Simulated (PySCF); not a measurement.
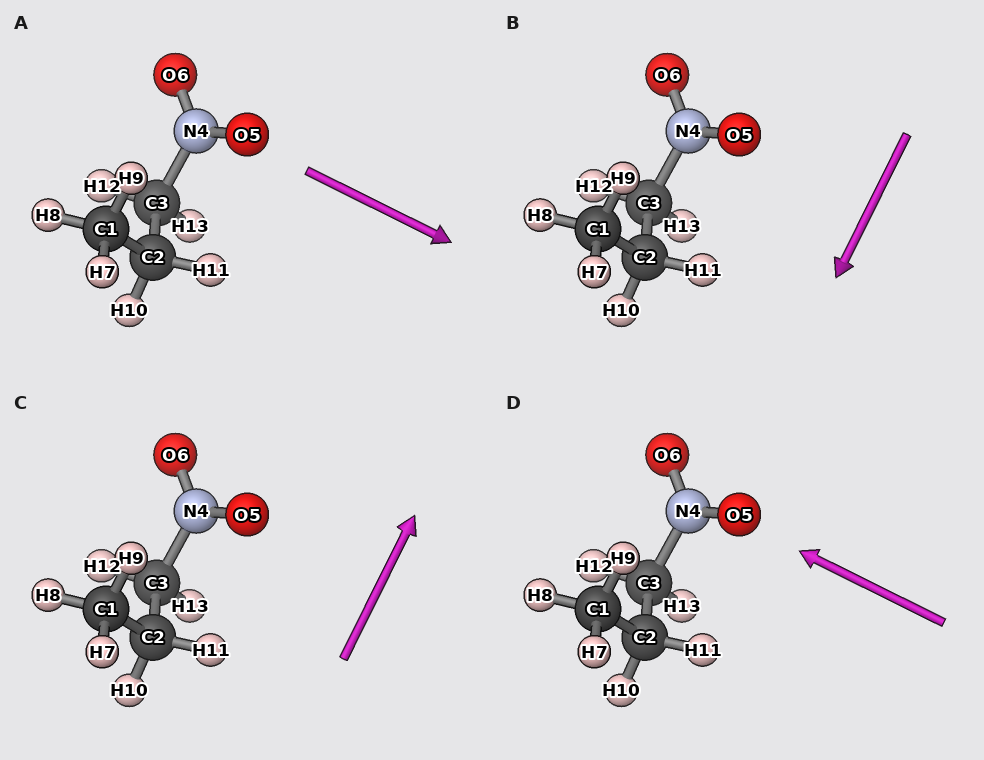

The same molecule four times, each with an arrow. Computed geometry: PBE0-D3(BJ)/def2-SVP optimisation. No frequency run is at hand to confirm it as a minimum. Level of theory: B3LYP/def2-SVPD in chloroform (IEF-PCM) (PySCF 2.14.0).

**Which arrow points along the dipole moment, from the negative to the positive end?**

B. The dipole moment is 4.47 D; it points from the side of O6 to the side of H10 (the outermost atoms at the two ends).

The TDDFT B3LYP/def2-SVPD run behind this (13 atoms in its input) took 15 s on one thread of Intel Xeon Platinum 8375C, with a peak memory of 0.93 GiB. The host was shared, so the time is rough.
